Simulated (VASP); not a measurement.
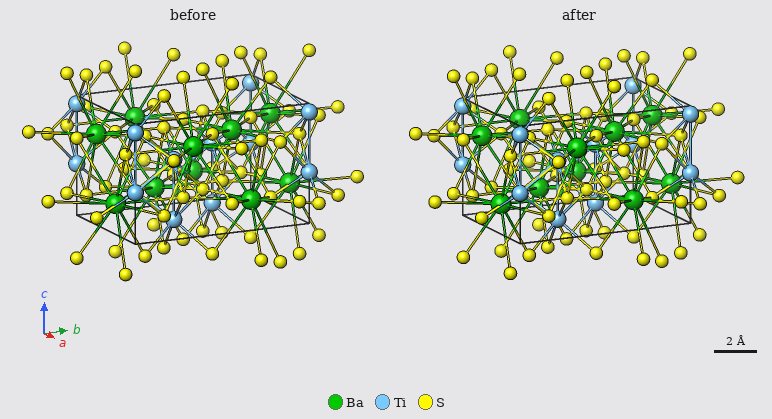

The structure of solid BaTiS3 (a generated structure, set up in P6_3cm) before (left) and after (right) a relaxation, at one scale.

Style: ball-and-stick. Shown: the cell of the calculation, slightly off an axis.

The run lets cell and atoms move.

Level of theory: Kohn-Sham DFT of a periodic cell, LDA, VASP PAW LDA potentials, recommended in VASP.

Input
```
SYSTEM = BaTiS3
PREC = Accurate
ENCUT = 600
EDIFF = 1E-6
ISMEAR = 0
SIGMA = 0.03
LREAL = Auto
LASPH = .TRUE.
NELM = 80
ALGO = Normal
ISIF = 3
LWAVE = .FALSE.
LCHARG = .FALSE.
IBRION = 2
NSW = 90
EDIFFG = -0.01
```

Run as
```bash
cat potpaw_LDA.64/Ba_sv/POTCAR potpaw_LDA.64/Ti_sv/POTCAR potpaw_LDA.64/S/POTCAR > POTCAR
mpirun -np 8 vasp_std > vasp.out
```

Question: Summarise the run.

Answer: The run was cut off at its time limit before the relaxation converged, so the last structure is only a point on the way. After 10 geometry steps the energy has fallen by 14.7 meV per atom. The largest force component goes from 0.21 to 0.017 eV/Å. Pressure: −3.42 GPa at the start and 0.07 GPa at the end. The largest moves relative to the cell, 0.031 Å, are those of S atoms. Largest moves by element: S 0.031 Å, Ti 0.015 Å, Ba 0.004 Å. The drawn cell changes as follows: a = b 11.671 → 11.434 Å (−2.0 %), c 5.833 → 5.711 Å (−2.1 %); the volume changes by −6.0 %. Near-neighbour distances that change, for instance: Ba–S 3.679 → 3.581 Å, Ba–S 3.282 → 3.188 Å, Ba–S 3.759 → 3.675 Å, Ba–S 3.339 → 3.257 Å. The space group stays P6_3cm (No. 185). It ran on 8 threads of Intel(R) Xeon(R) Platinum 8488C (Sapphire Rapids), on a shared host.

The LDA cell relaxation behind this (30 atoms in its input) was stopped at its time limit after 51 min of wall time on 8 MPI ranks of Intel Xeon Platinum 8488C (Sapphire Rapids). The machine was shared with other jobs.
